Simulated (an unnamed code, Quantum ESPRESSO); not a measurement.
# Charging 2H-WOS, 1 layer, part 2 of 4

How does the Fermi level of 2H-WOS, 1 layer move as charge is added against a counter-electrode?

Quantum ESPRESSO 7.5; plane-wave DFT, PBE, GBRV ultrasoft pseudopotentials; geometry by the unnamed code with PAW datasets.

So far: The structure; Geometry from the unnamed code.

## 3. Ground state: charge -0.0242 e

ESM with bc3 puts vacuum below and a metal electrode at the cell's upper end, z = c/2, which holds the counter charge and sets the zero of potential. tot_charge counts missing electrons, so a negative value adds electrons. The energies and forces that the log prints for charged cells are not used here.

Level of this step: plane-wave DFT, PBE, GBRV ultrasoft pseudopotentials (Quantum ESPRESSO 7.5).

Contents of q0.in:

```
&control
  prefix = 'q0'
  outdir = './out'
  pseudo_dir = './pseudo'
  calculation = 'scf'
  tprnfor = .true.
/
&system
  ibrav = 0
  nat = 3
  ntyp = 3
  ecutwfc = 40
  ecutrho = 200
  occupations = 'smearing'
  smearing = 'fd'
  degauss = 0.004
  assume_isolated = 'esm'
  esm_bc = 'bc3'
  tot_charge = -0.0242
/
&electrons
  conv_thr = 1e-08
  mixing_beta = 0.4
  electron_maxstep = 120
  mixing_mode = 'local-TF'
/
ATOMIC_SPECIES
  S   32.0600  s_pbe_v1.4.uspp.F.UPF
  W   183.8400  w_pbe_v1.2.uspp.F.UPF
  O   15.9990  o_pbe_v1.2.uspp.F.UPF
CELL_PARAMETERS angstrom
  3.00625874220068 -0.00000000000000 -0.00000000000000
  -1.50312937110034 2.60349644109484 0.00000000000000
  -0.00000000000000 0.00000000000000 19.02220385800000
ATOMIC_POSITIONS crystal
  S   0.333333333333 0.666666666667 0.084115026948
  W   0.000000000000 -0.000000000000 0.170040716494
  O   0.333333333333 0.666666666667 0.231305838310
K_POINTS automatic
  36 36 1 0 0 0
```

Run with:

```sh
$ OMP_NUM_THREADS=1 mpirun -n 4 pw.x -nk 4 -in q0.in > q0.out
```

The program printed:

```text
Program PWSCF v.7.5 starts
[citation notice left out]

     Parallel version (MPI & OpenMP), running on       4 processor cores
     Number of MPI processes:                 4
     Threads/MPI process:                     1

     MPI processes distributed on     1 nodes
[...]
Current dimensions of program PWSCF are:
     Max number of different atomic species (ntypx) = 10
     Max number of k-points (npk) =  40000
     Max angular momentum in pseudopotentials (lmaxx) =  4
     Message from routine setup:
     using ibrav=0 with symmetry is DISCOURAGED, use correct ibrav instead

     K-points division:     npool     =       4
     Subspace diagonalization in iterative solution of the eigenvalue problem:
     a serial algorithm will be used

     G-vector sticks info
     --------------------
     sticks:   dense  smooth     PW     G-vecs:    dense   smooth      PW
     Sum         439     361    109                47927    34441    5937

     Using Slab Decomposition

     bravais-lattice index     =            0
     lattice parameter (alat)  =       5.6810  a.u.
     unit-cell volume          =    1004.7101 (a.u.)^3
     number of atoms/cell      =            3
     number of atomic types    =            3
     number of electrons       =        26.02
     number of Kohn-Sham states=           17
     kinetic-energy cutoff     =      40.0000  Ry
     charge density cutoff     =     200.0000  Ry
     scf convergence threshold =      1.0E-08
     mixing beta               =       0.4000
     number of iterations used =            8  local-TF  mixing
     Exchange-correlation= SLA  PW   PBE  PBE
                           (   1   4   3   4   0   0   0)

     Effective Screening Medium Method
     =================================
     Boundary Conditions: Vacuum-Slab-Metal
     total charge in unit cell        =  -0.0242
     grid points for fit at edges     =        4

     celldm(1)=   5.681006  celldm(2)=   0.000000  celldm(3)=   0.000000
     celldm(4)=   0.000000  celldm(5)=   0.000000  celldm(6)=   0.000000

     crystal axes: (cart. coord. in units of alat)
               a(1) = (   1.000000  -0.000000  -0.000000 )
               a(2) = (  -0.500000   0.866025   0.000000 )
               a(3) = (  -0.000000   0.000000   6.327534 )

     reciprocal axes: (cart. coord. in units 2 pi/alat)
               b(1) = (  1.000000  0.577350  0.000000 )
               b(2) = (  0.000000  1.154701  0.000000 )
               b(3) = (  0.000000  0.000000  0.158039 )

     PseudoPot. # 1 for S  read from file:
     ./pseudo/s_pbe_v1.4.uspp.F.UPF
     Pseudo is Ultrasoft + core correction, Zval =  6.0
     Generated by new atomic code, or converted to UPF format
     Using radial grid of  907 points,  6 beta functions with:
                l(1) =   0
                l(2) =   0
                l(3) =   1
                l(4) =   1
                l(5) =   2
                l(6) =   2
     Q(r) pseudized with  8 coefficients,  rinner =    1.300   1.300   1.300
                                                       1.300   1.300

     PseudoPot. # 2 for W  read from file:
     ./pseudo/w_pbe_v1.2.uspp.F.UPF
     Pseudo is Ultrasoft + core correction, Zval = 14.0
     Generated by new atomic code, or converted to UPF format
     Using radial grid of  923 points,  8 beta functions with:
                l(1) =   0
                l(2) =   0
                l(3) =   0
                l(4) =   1
                l(5) =   1
                l(6) =   2
                l(7) =   2
                l(8) =   3
     Q(r) pseudized with  6 coefficients,  rinner =    1.350   1.350   1.350
                                                       1.350   1.350   1.350
                                                       1.350

     PseudoPot. # 3 for O  read from file:
     ./pseudo/o_pbe_v1.2.uspp.F.UPF
     Pseudo is Ultrasoft + core correction, Zval =  6.0
     Generated by new atomic code, or converted to UPF format
     Using radial grid of  737 points,  5 beta functions with:
                l(1) =   0
                l(2) =   0
                l(3) =   1
                l(4) =   1
                l(5) =   2
     Q(r) pseudized with  8 coefficients,  rinner =    0.900   0.900   0.900
                                                       0.900   0.900

     atomic species   valence    mass     pseudopotential
     S                 6.00    32.06000     S ( 1.00)
     W                14.00   183.84000     W ( 1.00)
     O                 6.00    15.99900     O ( 1.00)

      6 Sym. Ops. (no inversion) found

   Cartesian axes

     site n.     atom                  positions (alat units)
         1        S      tau(   1) = (  -0.0000000   0.5773503   0.5322407  )
         2        W      tau(   2) = (   0.0000000   0.0000000   1.0759384  )
         3        O      tau(   3) = (  -0.0000000   0.5773503   1.4635955  )

     number of k points=   127  Fermi-Dirac smearing, width (Ry)=  0.0040

     Number of k-points >= 100: set verbosity='high' to print them.

     Dense  grid:    47927 G-vectors     FFT dimensions: (  25,  25, 162)

     Smooth grid:    34441 G-vectors     FFT dimensions: (  24,  24, 150)

     Initial potential from superposition of free atoms

     starting charge      25.8996, renormalised to      26.0242

     negative rho (up, down):  6.209E-02 0.000E+00
     Starting wfcs are   21 randomized atomic wfcs

     Self-consistent Calculation

     iteration #  1     ecut=    40.00 Ry     beta= 0.40
     Davidson diagonalization with overlap
     ethr =  1.00E-02,  avg # of iterations =  2.0

     negative rho (up, down):  6.182E-02 0.000E+00

     total energy              =    -215.53441564 Ry
     estimated scf accuracy    <       0.59273826 Ry

     iteration #  2     ecut=    40.00 Ry     beta= 0.40
[...]
negative rho (up, down):  6.279E-02 0.000E+00

[...]
total energy              =    -215.54192150 Ry
     estimated scf accuracy    <       0.21837795 Ry

     iteration #  3     ecut=    40.00 Ry     beta= 0.40
[...]
negative rho (up, down):  6.336E-02 0.000E+00

[...]
total energy              =    -215.66242146 Ry
     estimated scf accuracy    <       0.08325917 Ry

     iteration #  4     ecut=    40.00 Ry     beta= 0.40
[...]
negative rho (up, down):  6.275E-02 0.000E+00

[...]
total energy              =    -215.69581829 Ry
     estimated scf accuracy    <       0.05220322 Ry

     iteration #  5     ecut=    40.00 Ry     beta= 0.40
[...]
negative rho (up, down):  6.578E-02 0.000E+00

[...]
total energy              =    -215.66123471 Ry
     estimated scf accuracy    <       0.09820918 Ry

     iteration #  6     ecut=    40.00 Ry     beta= 0.40
[...]
negative rho (up, down):  6.583E-02 0.000E+00

[...]
total energy              =    -215.66257062 Ry
     estimated scf accuracy    <       0.02033412 Ry

     iteration #  7     ecut=    40.00 Ry     beta= 0.40
[...]
negative rho (up, down):  6.586E-02 0.000E+00

[...]
total energy              =    -215.66918867 Ry
     estimated scf accuracy    <       0.00501981 Ry

     iteration #  8     ecut=    40.00 Ry     beta= 0.40
[...]
c_bands:  1 eigenvalues not converged
     c_bands:  1 eigenvalues not converged
     c_bands:  1 eigenvalues not converged
[...]
negative rho (up, down):  6.545E-02 0.000E+00

[...]
total energy              =    -215.67338548 Ry
     estimated scf accuracy    <       0.00224579 Ry

     iteration #  9     ecut=    40.00 Ry     beta= 0.40
[...]
c_bands:  1 eigenvalues not converged
[...]
negative rho (up, down):  6.358E-02 0.000E+00

[...]
total energy              =    -215.67641943 Ry
     estimated scf accuracy    <       0.00117297 Ry

     iteration # 10     ecut=    40.00 Ry     beta= 0.40
[...]
c_bands:  1 eigenvalues not converged
[...]
negative rho (up, down):  6.360E-02 0.000E+00

[...]
total energy              =    -215.67727175 Ry
     estimated scf accuracy    <       0.01139468 Ry

     iteration # 11     ecut=    40.00 Ry     beta= 0.40
[...]
negative rho (up, down):  6.363E-02 0.000E+00

[...]
total energy              =    -215.67664800 Ry
     estimated scf accuracy    <       0.00808402 Ry

     iteration # 12     ecut=    40.00 Ry     beta= 0.40
[...]
negative rho (up, down):  6.362E-02 0.000E+00

[...]
total energy              =    -215.67579356 Ry
     estimated scf accuracy    <       0.00672264 Ry

     iteration # 13     ecut=    40.00 Ry     beta= 0.40
[...]
negative rho (up, down):  6.376E-02 0.000E+00

[...]
total energy              =    -215.67319250 Ry
     estimated scf accuracy    <       0.00480242 Ry

     iteration # 14     ecut=    40.00 Ry     beta= 0.40
[...]
negative rho (up, down):  6.376E-02 0.000E+00

[...]
total energy              =    -215.67474747 Ry
     estimated scf accuracy    <       0.00022361 Ry

[...]
iteration # 19     ecut=    40.00 Ry     beta= 0.40
[...]
negative rho (up, down):  6.458E-02 0.000E+00

[...]
total energy              =    -215.67474633 Ry
     estimated scf accuracy    <       0.00000547 Ry

     iteration # 20     ecut=    40.00 Ry     beta= 0.40
[...]
c_bands:  1 eigenvalues not converged
     c_bands:  1 eigenvalues not converged
[...]
negative rho (up, down):  6.460E-02 0.000E+00

[...]
total energy              =    -215.67474737 Ry
     estimated scf accuracy    <       0.00000447 Ry

     iteration # 21     ecut=    40.00 Ry     beta= 0.40
[...]
negative rho (up, down):  6.460E-02 0.000E+00

[...]
total energy              =    -215.67474830 Ry
     estimated scf accuracy    <       0.00000120 Ry

     iteration # 22     ecut=    40.00 Ry     beta= 0.40
[...]
negative rho (up, down):  6.457E-02 0.000E+00

[...]
total energy              =    -215.67474902 Ry
     estimated scf accuracy    <       0.00000141 Ry

     iteration # 23     ecut=    40.00 Ry     beta= 0.40
[...]
negative rho (up, down):  6.456E-02 0.000E+00

[...]
total energy              =    -215.67474231 Ry
     estimated scf accuracy    <       0.00000028 Ry

     iteration # 24     ecut=    40.00 Ry     beta= 0.40
[...]
negative rho (up, down):  6.455E-02 0.000E+00

[...]
total energy              =    -215.67473555 Ry
     estimated scf accuracy    <       0.00000002 Ry

     iteration # 25     ecut=    40.00 Ry     beta= 0.40
[...]
negative rho (up, down):  6.455E-02 0.000E+00

[...]
total energy              =    -215.67472892 Ry
     estimated scf accuracy    <       0.00000005 Ry

     iteration # 26     ecut=    40.00 Ry     beta= 0.40
[...]
negative rho (up, down):  6.454E-02 0.000E+00

[...]
End of self-consistent calculation

     Number of k-points >= 100: set verbosity='high' to print the bands.

     the Fermi energy is    -2.2757 ev

!    total energy              =    -215.67472665 Ry
     estimated scf accuracy    <          8.0E-09 Ry
     smearing contrib. (-TS)   =      -0.00025762 Ry
     internal energy E=F+TS    =    -215.67446903 Ry

     The total energy is F=E-TS. E is the sum of the following terms:
     one-electron contribution =   -6663.97991429 Ry
     hartree contribution      =    3328.71690287 Ry
     xc contribution           =     -57.01039086 Ry
     ewald contribution        =    3176.59893325 Ry

     convergence has been achieved in  26 iterations

     negative rho (up, down):  6.454E-02 0.000E+00

     Forces acting on atoms (cartesian axes, Ry/au):

     atom    1 type  1   force =     0.00000000    0.00000000   -0.00146441
     atom    2 type  2   force =     0.00000000   -0.00000000   -0.00651558
     atom    3 type  3   force =     0.00000000   -0.00000000    0.00813744

     Total force =     0.010527     Total SCF correction =     0.000307

[...]
=------------------------------------------------------------------------------=
   JOB DONE.
=------------------------------------------------------------------------------=
[...]
```

This step gave:

| Item | Value |
| --- | --- |
| Fermi energy | -2.276 eV |
| vacuum line at the lower end of the cell, over the Fermi level | 3.234 eV |
| slope of the potential above | -0.5595 eV/Å |
| vacuum line at the upper end of the cell, over the Fermi level | 2.275 eV |

Electrostatic potential energy of an electron; zero at the Fermi level. The potential energy, planar mean by z:

| z (Å) | potential energy, planar mean (eV) |
| --- | --- |
| -9 | 3.23 |
| -8 | 3.23 |
| -7 | 3.23 |
| -6 | 3.23 |
| -5 | 3.23 |
| -4 | 3.23 |
| -3 | 3.23 |
| -2 | 3.23 |
| -1 | 3.22 |
| 0 | 2.88 |
| 1 | -5.18 |
| 2 | -12.8 |
| 3 | -15.4 |
| 4 | -11.3 |
| 5 | 1.59 |
| 6 | 4.15 |
| 7 | 3.68 |
| 8 | 3.12 |
| 9 | 2.56 |

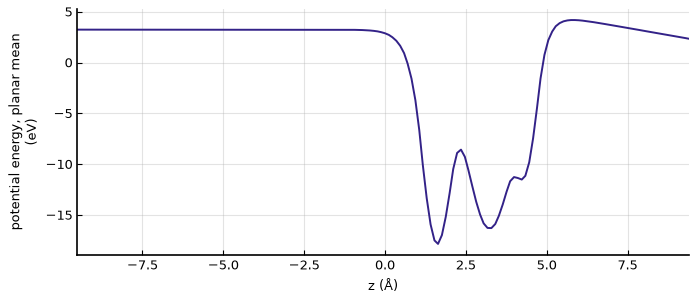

Potential energy, planar mean against z.

The run needed 26 iterations to bring the estimated error under 1e-08 Ry.

Inside the slab this potential holds the local part of the pseudopotentials, which can be repulsive at the nuclei; only its value in the vacuum has a meaning of its own.

Gauss's law asks for a slope of 180.95 q/A = -0.559 eV/Å in the gap; the run gives -0.560.

## 4. SCF with pw.x: charge -0.0121 e

The charge is stepped; where the run before has converged, its density is the start.

q1.in, as its differences from the input of step 3:

```diff
@@ -1,3 +1,3 @@
 &control
-  prefix = 'q0'
+  prefix = 'q1'
   outdir = './out'
@@ -18,3 +18,3 @@
   esm_bc = 'bc3'
-  tot_charge = -0.0242
+  tot_charge = -0.0121
 /
@@ -25,2 +25,3 @@
   mixing_mode = 'local-TF'
+  startingpot = 'file'
 /
```

Run with:

```sh
$ cp -r out/q0.save out/q1.save
$ OMP_NUM_THREADS=1 mpirun -n 4 pw.x -nk 4 -in q1.in > q1.out
```

The program printed:

```text
[banner, memory and clock lines left out]
Program PWSCF v.7.5 starts
[...]
Message from routine setup:
[...]
number of electrons       =        26.01
     number of Kohn-Sham states=           17
     kinetic-energy cutoff     =      40.0000  Ry
     charge density cutoff     =     200.0000  Ry
[...]
number of k points=   127  Fermi-Dirac smearing, width (Ry)=  0.0040
[...]
Dense  grid:    47927 G-vectors     FFT dimensions: (  25,  25, 162)
[...]
The initial density is read from file :
[...]
negative rho (up, down):  6.451E-02 0.000E+00
     Starting wfcs are   21 randomized atomic wfcs
[...]
negative rho (up, down):  6.449E-02 0.000E+00
[...]
estimated scf accuracy    <       0.00401247 Ry
[...]
negative rho (up, down):  6.444E-02 0.000E+00
[...]
estimated scf accuracy    <       0.00214807 Ry
[...]
negative rho (up, down):  6.436E-02 0.000E+00
[...]
estimated scf accuracy    <       0.00024391 Ry
[...]
negative rho (up, down):  6.434E-02 0.000E+00
[...]
estimated scf accuracy    <       0.00010182 Ry
[...]
negative rho (up, down):  6.427E-02 0.000E+00
[...]
estimated scf accuracy    <       0.00005462 Ry
[...]
negative rho (up, down):  6.428E-02 0.000E+00
[...]
estimated scf accuracy    <       0.00000724 Ry
[...]
negative rho (up, down):  6.430E-02 0.000E+00
[...]
estimated scf accuracy    <       0.00001851 Ry
[...]
negative rho (up, down):  6.437E-02 0.000E+00
[...]
estimated scf accuracy    <       0.00000204 Ry
[...]
negative rho (up, down):  6.442E-02 0.000E+00
[...]
estimated scf accuracy    <       0.00000184 Ry
[...]
negative rho (up, down):  6.451E-02 0.000E+00
[...]
estimated scf accuracy    <       0.00000093 Ry
[...]
negative rho (up, down):  6.449E-02 0.000E+00
[...]
estimated scf accuracy    <       0.00000036 Ry
[...]
negative rho (up, down):  6.453E-02 0.000E+00
[...]
estimated scf accuracy    <       0.00000036 Ry
[...]
negative rho (up, down):  6.454E-02 0.000E+00
[...]
estimated scf accuracy    <       0.00000003 Ry
[...]
negative rho (up, down):  6.454E-02 0.000E+00
[...]
estimated scf accuracy    <       0.00000003 Ry
[...]
negative rho (up, down):  6.454E-02 0.000E+00
[...]
estimated scf accuracy    <       0.00000002 Ry
[...]
negative rho (up, down):  6.454E-02 0.000E+00
[...]
estimated scf accuracy    <       0.00000001 Ry
[...]
negative rho (up, down):  6.454E-02 0.000E+00
[...]
estimated scf accuracy    <       0.00000001 Ry
[...]
negative rho (up, down):  6.455E-02 0.000E+00
[...]
estimated scf accuracy    <       0.00000001 Ry
[...]
negative rho (up, down):  6.455E-02 0.000E+00
[...]
the Fermi energy is    -3.6087 ev
!    total energy              =    -215.67210607 Ry
     estimated scf accuracy    <          6.8E-09 Ry
     smearing contrib. (-TS)   =      -0.00015532 Ry
     internal energy E=F+TS    =    -215.67195075 Ry
[...]
one-electron contribution =   -6661.53918591 Ry
     hartree contribution      =    3326.26901588 Ry
     xc contribution           =     -57.00071397 Ry
     ewald contribution        =    3176.59893325 Ry
     convergence has been achieved in  19 iterations
     negative rho (up, down):  6.455E-02 0.000E+00
[...]
Total force =     0.008046     Total SCF correction =     0.000518
[...]
```

Numbers from this step:

- Fermi energy: -3.609 eV
- vacuum line at the lower end of the cell, over the Fermi level: 3.277 eV
- slope of the potential above: -0.2798 eV/Å
- vacuum line at the upper end of the cell, over the Fermi level: 3.609 eV

The electrode's potential over the Fermi level goes from 2.275 to 3.609 eV, the far face's from 3.234 to 3.277 eV.

(Continued in part 3 of 4.)

[Logs are printed without paths, hosts, clocks, repeated set-up lines and the standing remarks that a program may print on its own settings, such as how far it seeks lower states.]

[Hosts, paths, dates, database ids (printed as entryN), source tags and the programs' standing remarks are cut or masked in the printed files.]

[Maps of the electrostatic potential energy from the unnamed code leave out the sawtooth potential of an applied field or a dipole correction, so their vacuum need not be flat; planar profiles and work functions include it.]
